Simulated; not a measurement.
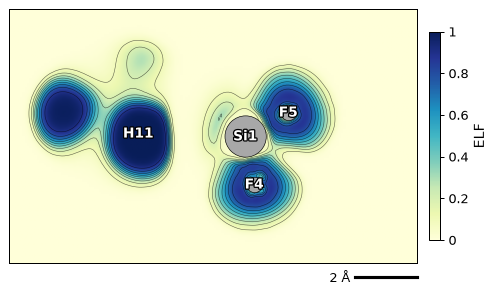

The picture shows: F3HOSi···SiH4. Electron localisation function on the plane of atoms F4, Si1 and F5. Grey discs cover the atomic cores.

These are results of an electronic-structure code, RKS B3LYP/def2-SVP, not measurements.

The calculation's input:

```
crystal:
  periodic: [false, false, false]
  atoms:
    - { symbol: Si, position_ang: [-0.169762, 0.34669, 0.024265] }
    - { symbol: O, position_ang: [-0.597837, 0.530795, 1.607617] }
    - { symbol: H, position_ang: [-0.831189, -0.244429, 2.129541] }
    - { symbol: F, position_ang: [1.393554, 0.578496, -0.221082] }
    - { symbol: F, position_ang: [-0.926541, 1.457753, -0.838649] }
    - { symbol: F, position_ang: [-0.574435, -1.090199, -0.568719] }
    - { symbol: Si, position_ang: [1.499138, -2.403018, 1.230263] }
    - { symbol: H, position_ang: [0.559217, -3.555035, 1.111981] }
    - { symbol: H, position_ang: [2.134932, -2.108944, -0.080466] }
    - { symbol: H, position_ang: [2.553854, -2.725306, 2.240335] }
    - { symbol: H, position_ang: [0.74687, -1.235703, 1.716614] }
basis:
  gaussian: { orbitals: def2-SVP }
hamiltonian:
  xc: b3lyp
relax:
  f_tol: 0.03
  max_steps: 50
output:
  orbitals: {}
```

Run with:

```sh
dft run input.yaml --threads 4 --pin off --max-ram 5120MiB --backend cpu --events-out ev --progress --plain --runs-dir out
```

The fields are those of the run's last geometry, not of the input's.

> Interpret the plot.

Atoms in the plane: Si, F and H.
Si–F (1.59 Å): the ELF peaks at about 0.85 in the valence shell of F, 0.6 Å from its nucleus, and is about 0.50 at the midpoint.
The ELF also peaks beside F4 and F5, away from the bonds: lone-pair regions.

The B3LYP/def2-SVP relaxation behind this (11 atoms in its input) needed 51 s on 4 threads of Arm Neoverse V1, with a peak memory of 0.28 GiB. The host was shared, and the program was a development build.
